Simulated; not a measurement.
**TiSi4Mo: further runs on a relaxed guess**

This session takes a relaxed cell of TiSi4Mo and sets out to get its elastic tensor and see how the gap depends on the functional.

Computed with an electronic-structure code (DFT PBE, scalar-relativistic, plane waves, PAW, unless a step names another level, unless a step's input says otherwise).

1 further run of the same task is left out (set aside as unsound or not needed).

## Step 1: Starting point

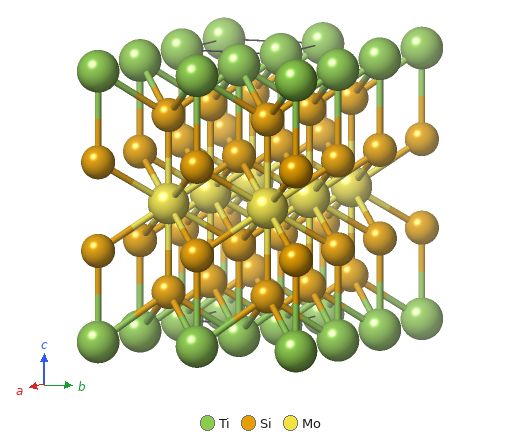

Start, viewed slightly off an axis; titanium green, silicon amber, molybdenum yellow. 3×2×1 cells are drawn. Atoms on the faces are drawn again on the opposite ones.

As a file:

```cif
data_structure
_symmetry_space_group_name_H-M 'P 1'
_symmetry_Int_Tables_number 1
_cell_length_a 3.2044
_cell_length_b 3.2044
_cell_length_c 8.1210
_cell_angle_alpha 90.000
_cell_angle_beta 90.000
_cell_angle_gamma 90.000
_cell_volume 83.39
loop_
_atom_site_label
_atom_site_type_symbol
_atom_site_fract_x
_atom_site_fract_y
_atom_site_fract_z
_atom_site_occupancy
Ti1 Ti 0.00000 0.00000 0.00000 1
Si1 Si 0.00000 0.00000 0.33632 1
Si2 Si 0.50000 0.50000 0.82669 1
Si3 Si 0.00000 0.00000 0.66368 1
Si4 Si 0.50000 0.50000 0.17331 1
Mo1 Mo 0.50000 0.50000 0.50000 1
```

It is the end of an earlier relaxation with the same method, from a generated guess; it is a trial structure. At a tolerance of 0.05 Å it has space group P4/mmm (No. 123); it has 13.90 Å³/atom, an uncorrected energy of -0.45 eV/atom over the elements and, on its mesh, gap none (metal).

## Step 2: Elastic constants, atoms relaxed

Contents of input.yaml:

```yaml
crystal:
  lattice:
    - [3.2066109478, 0.0, 0.0]
    - [0.0, 3.2066109478, 0.0]
    - [0.0, 0.0, 8.1162597418]
  atoms:
    - { symbol: Ti, position: [0.0, 0.0, 0.0] }
    - { symbol: Si, position: [0.0, 0.0, 0.3362059024] }
    - { symbol: Si, position: [0.5, 0.5, 0.8268705114] }
    - { symbol: Si, position: [0.0, 0.0, 0.6637940976] }
    - { symbol: Si, position: [0.5, 0.5, 0.1731294886] }
    - { symbol: Mo, position: [0.5, 0.5, 0.5] }
basis:
  ecutwfc: 420
kpoints:
  mp_grid: { grid: [12, 12, 6] }
hamiltonian:
  xc: pbe
scf:
  occupations: { method: fermi_dirac, width: 0.15 }
output:
  forces: true
  stress: true
  eigenvalues: true
elastic:
  mode: relaxed_ion
  amplitude: 0.005
  stencil: two_point
```

The run is started by

```bash
> dft run input.yaml --threads 1 --pin off --max-ram 2560MiB --backend cpu --events-out ev --progress --plain --runs-dir out
```

The program printed:

```text
Warning: RAYON_NUM_THREADS=1 ignored (pool sized by the plan → 1); use --threads N
band count auto-derived: 29 (N_el = 42.0; filled up to band 21; 27 by the electrons, moments and atoms)
Engine: dft, x86_64-unknown-linux-gnu
Pseudopotentials: kind: paw
Pseudopotential: Ti, paw, valence charge 12, recommended cutoff 420 eV (normal), Ti.paw
Pseudopotential: Si, paw, valence charge 4, recommended cutoff 420 eV (normal), Si.paw
Pseudopotential: Mo, paw, valence charge 14, recommended cutoff 420 eV (normal), Mo.paw
Functional definition: PBE
  parameter kappa = 0.804
  parameter beta = 0.06672455060314922
  exchange = pbe_x(kappa = kappa, mu = beta*pi^2/3)
  correlation = pbe_c(beta = beta)
Crystal: 6 atoms, lattice volume = 83.454 Å³
Basis set: ecut = 420 eV, 1643 PW (Γ), exchange–correlation on 48×48×120 points (8 copies of the dense FFT grid, shifted against one another)
Bands: 29, of which v1, the nominal top of the filled ones, is band 21 counted from 1 (20 counted from 0)
Symmetry: 16 space group operations
Space group: P4/mmm (ITA 123), of the structure as read, at distance tolerance 4.4e-5 Å
k-points: 112 of 864
Non-local potential: Ti, projectors of the file, l = 0: 3, l = 1: 2, l = 2: 3, l = 3: 1
Non-local potential: Si, projectors of the file, l = 0: 2, l = 1: 2, l = 2: 2
Non-local potential: Mo, projectors of the file, l = 0: 3, l = 1: 2, l = 2: 2, l = 3: 1
PAW form: soft (Blöchl's): semilocal exchange-correlation on the pseudo side does not see the compensation charge
PAW one-centre angular grid: Ti, 590 points (default); XC on 64 Gauss nodes
PAW one-centre angular grid: Si, 110 points (default); XC on 64 Gauss nodes
PAW one-centre angular grid: Mo, 590 points (default); XC on 64 Gauss nodes
Initial density: superposition of atomic densities (neutral atoms: chi_scale 0, normalization atom), corrected by the library's trained network
Initial wavefunctions: pseudopotential atomic-orbital guess
Functional: x = pbe(κ = 0.804, μ = 0.2195149727645171), c = pbe(β = 0.06672455060314922)
SCF iter   1: F=—  HF=-10001.709835 eV  |F-HF|=—  |Δ(HF+E_count)|=         —  Δρ=8.03e-3  dr2=3.51e-1  ethr=1.77e-3  ⟨swp⟩=6.2  Hψ=14582  notcnv=0
preconditioner: auto → Kerker (q_TF=auto, 2.433 Å⁻¹)  [metal: Δε(μ)=0.025 eV  Ē_g=7.100 eV  σ=0.150 eV  W_gap=0.04  n_scr=18 (ndim 8)  ℏωp=20.7 eV  f_vac=0.000  D(μ)=2.15/eV (n_scr^D=16)]
SCF iter   2: F=—  HF=-10001.693250 eV  |F-HF|=—  |Δ(HF+E_count)|=   1.66e-2  Δρ=4.76e-3  dr2=1.43e-1  ethr=8.36e-4  ⟨swp⟩=1.0  Hψ=4144  notcnv=0
SCF iter   3: F=—  HF=-10001.681524 eV  |F-HF|=—  |Δ(HF+E_count)|=   1.17e-2  Δρ=7.68e-4  dr2=5.95e-4  ethr=3.41e-4  ⟨swp⟩=1.2  Hψ=3287  notcnv=0
SCF iter   4: F=—  HF=-10001.681538 eV  |F-HF|=—  |Δ(HF+E_count)|=   1.39e-5  Δρ=1.82e-4  dr2=8.35e-5  ethr=1.42e-6  ⟨swp⟩=2.0  Hψ=4413  notcnv=0
SCF iter   5: F=—  HF=-10001.681532 eV  |F-HF|=—  |Δ(HF+E_count)|=   5.81e-6  Δρ=4.65e-5  dr2=2.44e-6  ethr=1.99e-7  ⟨swp⟩=1.1  Hψ=3262  notcnv=0
SCF iter   6: F=—  HF=-10001.681538 eV  |F-HF|=—  |Δ(HF+E_count)|=   5.34e-6  Δρ=1.23e-5  dr2=1.89e-7  ethr=5.81e-9  ⟨swp⟩=2.5  Hψ=5066  notcnv=0
SCF iter   7: F=—  HF=-10001.681538 eV  |F-HF|=—  |Δ(HF+E_count)|=   3.20e-8  Δρ=2.08e-6  dr2=3.88e-9  ethr=4.51e-10  ⟨swp⟩=2.9  Hψ=5688  notcnv=0
SCF iter   8: F=—  HF=-10001.681538 eV  |F-HF|=—  |Δ(HF+E_count)|=  6.93e-10  Δρ=3.30e-7  dr2=8.72e-11  ethr=9.25e-12  ⟨swp⟩=2.7  Hψ=5134  notcnv=0
SCF iter   9: F=—  HF=-10001.681538 eV  |F-HF|=—  |Δ(HF+E_count)|=  2.00e-11  Δρ=5.21e-8  dr2=6.62e-12  ethr=2.08e-13 (applied; sched 1.00e-12)  ⟨swp⟩=2.2  Hψ=5368  notcnv=0
SCF iter  10: F=—  HF=-10001.681538 eV  |F-HF|=—  |Δ(HF+E_count)|=  1.82e-12  Δρ=9.59e-9  dr2=1.62e-13  ethr=1.58e-14 (applied; sched 1.00e-12)  ⟨swp⟩=1.2  Hψ=3290  notcnv=0
SCF iter  11: F=-10001.681538 eV  HF=-10001.681538 eV  |F-HF|=1.82e-12  |Δ(HF+E_count)|=  1.82e-12  Δρ=2.22e-9  dr2=5.45e-15  ethr=1.00e-12  ⟨swp⟩=3.7  Hψ=8629  notcnv=0
the search or the solves at the SCF's close seem to have found levels that the self-consistency loop had missed (the run counts 3). By its estimate they hold under 1e-12 electrons; where the run keeps them, the occupations were computed again with them
SCF 1 converged in 11 iterations: F = -10001.681538 eV  dr2 = 5.45e-15
[... 2 lines left out ...]
Symmetry: 8 space group operations
k-points: 196 of 864
[... 14 lines left out ...]
SCF 2 converged in 10 iterations: F = -10001.679882 eV  dr2 = 9.90e-15
relax step   1: F+E_penalty+E_count = -10001.67988242 eV  Δ(F+E_penalty+E_count) = +0.000e0 eV  max|allowed force component| = 1.095e-2 eV/Å  Δτ_max = 0.0000 Å  (10 SCF iters, accepted)
[... from here on, the SCF cycles and remarks between the steps are left out, and one step in 2 is shown ...]
relax step   2: F+E_penalty+E_count = -10001.67989460 eV  Δ(F+E_penalty+E_count) = -1.218e-5 eV  max|allowed force component| = 3.385e-3 eV/Å  Δτ_max = 0.0006 Å  (7 SCF iters, accepted)
relax step   4: F+E_penalty+E_count = -10001.67989621 eV  Δ(F+E_penalty+E_count) = -6.552e-9 eV  max|allowed force component| = 3.633e-5 eV/Å  Δτ_max = 0.0000 Å  (10 SCF iters, accepted)
relax step   2: F+E_penalty+E_count = -10001.67992279 eV  Δ(F+E_penalty+E_count) = -1.548e-5 eV  max|allowed force component| = 1.504e-4 eV/Å  Δτ_max = 0.0008 Å  (7 SCF iters, accepted)
relax step   1: F+E_penalty+E_count = -10001.67902876 eV  Δ(F+E_penalty+E_count) = +0.000e0 eV  max|allowed force component| = 3.636e-2 eV/Å  Δτ_max = 0.0000 Å  (10 SCF iters, accepted)
relax step   3: F+E_penalty+E_count = -10001.67926121 eV  Δ(F+E_penalty+E_count) = -5.914e-6 eV  max|allowed force component| = 1.771e-3 eV/Å  Δτ_max = 0.0007 Å  (8 SCF iters, accepted)
relax step   5: F+E_penalty+E_count = -10001.67926160 eV  Δ(F+E_penalty+E_count) = -1.821e-9 eV  max|allowed force component| = 4.286e-7 eV/Å  Δτ_max = 0.0000 Å  (10 SCF iters, accepted)
relax step   2: F+E_penalty+E_count = -10001.67932142 eV  Δ(F+E_penalty+E_count) = -2.266e-4 eV  max|allowed force component| = 3.099e-3 eV/Å  Δτ_max = 0.0040 Å  (9 SCF iters, accepted)
relax step   1: F+E_penalty+E_count = -10001.68035632 eV  Δ(F+E_penalty+E_count) = +0.000e0 eV  max|allowed force component| = 1.055e-2 eV/Å  Δτ_max = 0.0000 Å  (9 SCF iters, accepted)
relax step   3: F+E_penalty+E_count = -10001.68038050 eV  Δ(F+E_penalty+E_count) = -1.179e-6 eV  max|allowed force component| = 6.927e-5 eV/Å  Δτ_max = 0.0004 Å  (6 SCF iters, accepted)
relax step   1: F+E_penalty+E_count = -10001.68035632 eV  Δ(F+E_penalty+E_count) = +0.000e0 eV  max|allowed force component| = 1.055e-2 eV/Å  Δτ_max = 0.0000 Å  (9 SCF iters, accepted)
relax step   3: F+E_penalty+E_count = -10001.68038050 eV  Δ(F+E_penalty+E_count) = -8.784e-9 eV  max|allowed force component| = 1.475e-4 eV/Å  Δτ_max = 0.0000 Å  (7 SCF iters, accepted)
relax step   1: F+E_penalty+E_count = -10001.68053300 eV  Δ(F+E_penalty+E_count) = +0.000e0 eV  max|allowed force component| = 3.159e-4 eV/Å  Δτ_max = 0.0000 Å  (9 SCF iters, accepted)
relax step   3: F+E_penalty+E_count = -10001.68053301 eV  Δ(F+E_penalty+E_count) = -1.226e-9 eV  max|allowed force component| = 1.888e-5 eV/Å  Δτ_max = 0.0000 Å  (9 SCF iters, accepted)
relax step   2: F+E_penalty+E_count = -10001.68053301 eV  Δ(F+E_penalty+E_count) = -9.970e-9 eV  max|allowed force component| = 9.733e-5 eV/Å  Δτ_max = 0.0000 Å  (10 SCF iters, accepted)
relax step   3: F+E_penalty+E_count = -10001.68053301 eV  Δ(F+E_penalty+E_count) = -1.226e-9 eV  max|allowed force component| = 1.888e-5 eV/Å  Δτ_max = 0.0000 Å  (9 SCF iters, accepted)
[... 18 lines left out ...]
SCF 38 converged in 13 iterations: F = -10001.680533 eV  dr2 = 4.96e-19
SCF converged after 11 iterations
Free energy (F): -10001.681538 eV
Harris-Foulkes:  -10001.681538 eV  (|F-HF|=1.82e-12)
Internal energy: -10001.516375 eV  (E = F + TS)
E sigma→0 (E₀):  -10001.598957 eV
Entropy (-TS):   -0.165162 eV (-27.527 meV/atom)
Fermi energy:    13.785778 eV
--- Per-component energies (eV) ---
  E_band       = -167.865374
  E_kinetic    = 888.024758
  E_local      = -2214.549975  (includes V_loc(G=0)·N_el)
  E_nonlocal   = 250.683838
  E_hartree    = 890.218218
  E_xc         = -509.130994
  E_vxc        = -548.111881  (∫ρ·V_xc dr)
  E_paw        = -6299.386077  (= ΣΔE_a)
  E_vpaw       = -324.348735  (= ΣTr[D̂ρ^β])
  E_aug_tail   = 0.000187  (compensation charges beyond the density's cutoff)
  E_ewald      = -3007.376329
  E_smearing   = -0.165162  (= −TS)
  E_closure    = -0.000000  (closes the sum)
  Σ components = -10001.681538   (vs F -10001.681538, Δ=0.00e0)
--- Forces (eV/Å), atoms counted from 1 ---
  atom   1  Ti    -0.00000000    -0.00000000     0.00000000
  atom   2  Si     0.00000000     0.00000000     0.00000395
  atom   3  Si     0.00000000     0.00000000     0.00000694
  atom   4  Si     0.00000000     0.00000000    -0.00000395
  atom   5  Si     0.00000000     0.00000000    -0.00000694
  atom   6  Mo     0.00000000    -0.00000000     0.00000000
  max |Σ_I F_I| component: 4.34e-19 eV/Å
--- Stress (GPa, compression-positive) ---
        0.000552       0.000000       0.000000
        0.000000       0.000552       0.000000
        0.000000       0.000000      -0.000270
  P = ⅓ Tr σ = 0.0003 GPa (0.003 kbar)
--- Band table (eV; the first three rows and the last of 112) ---
[... 4 lines left out ...]
--- Elastic constants: 4 strain directions × 2 members + reference (group order 16) ---
  dense FFT box of the reference and of every strained cell: 24×24×60
  strains applied: 11, 33, 23, 12; error gains: componentwise 1.00 (the most a stress slope's error grows in a printed constant), spectral 1.41 (1 for all six strains in a standard setting)
  C = ∂σ_k/∂η_j (tension-positive GPa; Voigt order 11 22 33 23 13 12):
       250.038    148.514     89.473      0.000      0.000     -0.000
       148.514    250.038     89.473      0.000      0.000     -0.000
        89.464     89.464    345.170      0.000      0.000     -0.000
         0.000      0.000      0.000    177.746      0.000      0.000
         0.000      0.000      0.000      0.000    177.746      0.000
        -0.000     -0.000      0.000      0.000      0.000    154.628
  reference stress σ⁰ (GPa):     -0.001     -0.001      0.000     -0.000     -0.000     -0.000
  C* (energy form; C + prestress term) asymmetry max|C*_kj − C*_jk| = 8.506e-3 GPa — a small one proves nothing (zero by symmetry where the batch's group is 432, −43m or m−3m); a large one is finite-difference/SCF noise where every solve meets its electron count
  moduli (Voigt/Reuss/Hill, GPa): K = 166.68/166.29/166.48   G = 136.54/109.54/123.04   E = 296.16   ν = 0.204
  mechanically stable: yes (min eigenvalue of sym C = 101.52 GPa)
  the stresses are not corrected for the forces that the relaxations left standing (`elastic.f_tol`)
  strain η (Voigt 11):  stress-route row diagonal C_11 = 250.04 GPa, energy-path curvature d²(F+E_count+ΔE)/dδ²/Ω₀ = 250.01 GPa
         δ    σ_11 (GPa)             F (eV)   n_scf  n_hpsi   n_pw
    -5.000e-3      -1.2646      -10001.6798962      13  116084   1651   relax 4 steps, max|allowed force component| 3.63e-5 eV/Å
     5.000e-3       1.2358      -10001.6799228      13  111293   1667   relax 3 steps, max|allowed force component| 8.61e-7 eV/Å
  strain η (Voigt 33):  stress-route row diagonal C_33 = 345.17 GPa, energy-path curvature d²(F+E_count+ΔE)/dδ²/Ω₀ = 345.12 GPa
         δ    σ_33 (GPa)             F (eV)   n_scf  n_hpsi   n_pw
    -5.000e-3      -1.7638      -10001.6792616      13   63777   1647   relax 5 steps, max|allowed force component| 4.29e-7 eV/Å
     5.000e-3       1.6879      -10001.6793231      13   64850   1665   relax 3 steps, max|allowed force component| 3.79e-5 eV/Å
  strain η (Voigt 23):  stress-route row diagonal C_44 = 177.75 GPa, energy-path curvature d²(F+E_count+ΔE)/dδ²/Ω₀ = 177.75 GPa
         δ    σ_23 (GPa)             F (eV)   n_scf  n_hpsi   n_pw
    -5.000e-3      -0.8887      -10001.6803805      13  153871   1653   relax 4 steps, max|allowed force component| 3.43e-5 eV/Å
     5.000e-3       0.8887      -10001.6803805      13  153855   1653   relax 4 steps, max|allowed force component| 1.99e-6 eV/Å
  strain η (Voigt 12):  stress-route row diagonal C_66 = 154.63 GPa, energy-path curvature d²(F+E_count+ΔE)/dδ²/Ω₀ = 154.64 GPa
         δ    σ_12 (GPa)             F (eV)   n_scf  n_hpsi   n_pw
    -5.000e-3      -0.7731      -10001.6805330      13   99357   1654   relax 3 steps, max|allowed force component| 1.89e-5 eV/Å
     5.000e-3       0.7731      -10001.6805330      13   99224   1654   relax 3 steps, max|allowed force component| 1.89e-5 eV/Å
```

Run time: 20 min. Hardware: 1 thread of Intel Xeon Platinum 8375C at 2.90GHz (Ice Lake), shared host; peak memory 0.86 GiB.

What follows for a polycrystal (Hill averages; density 5.097 g/cm³):

| quantity | value |
| --- | --- |
| bulk modulus B | 166.5 GPa |
| shear modulus G | 123.0 GPa |
| B/G | 1.35 |
| universal anisotropy index | 1.24 |
| sound speeds v_l, v_t | 8053, 4913 m/s |
| Debye temperature Θ | 672 K |

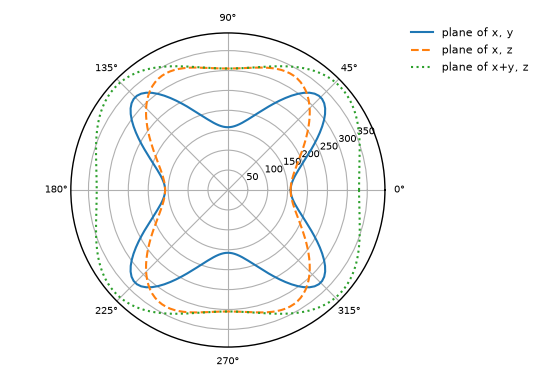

Young's modulus (GPa, as the radius) by direction in planes through the Cartesian axes; the angle runs from the first direction named to the second, and planes that repeat another are left out.

[end of part 1 of 2]
